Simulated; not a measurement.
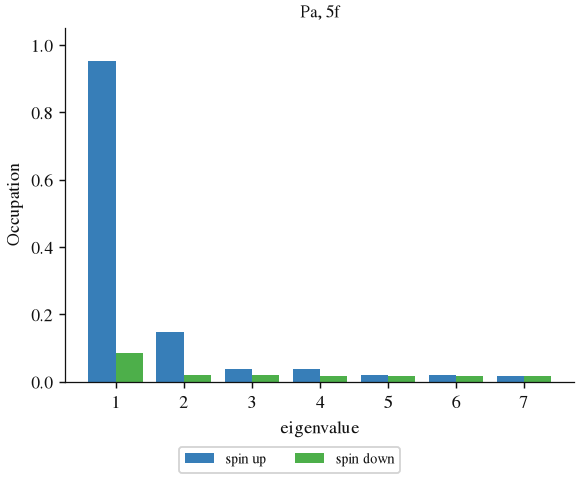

Eigenvalues of the local occupation matrix of the f shell (Löwdin-orthogonalised atomic projectors).

System: PaSb, space group Pm-3m (No. 221), 2 atoms in the cell, CsCl type.

Computed with an electronic-structure code: DFT PBE+U, scalar-relativistic, plane waves, PAW, Ueff = 3 eV on Pa f, spin-polarised, 4×4×4 k mesh, 420 eV cutoff, Gaussian smearing of 0.05 eV.

Question: How many states of the shell are filled, counting eigenvalues over 0.6?

Answer: Counting eigenvalues over 0.6 as filled, Pa has 1 filled f state (f¹), 1 up and 0 down; the eigenvalues sum to 1.4. The small eigenvalues come from mixing with neighbours' orbitals.

The structure was built from a prototype or by substitution, so it need not be a known phase. The k mesh is coarse for this system. Spin-orbit coupling is left out, which matters for Pa. Open shells can settle in several states, and this one need not be the lowest.

Cost: a run of the PBE+U single point behind this (2 atoms in its input) needed 21 s (wall time) on 2 threads (processor not recorded). The program was a development build.
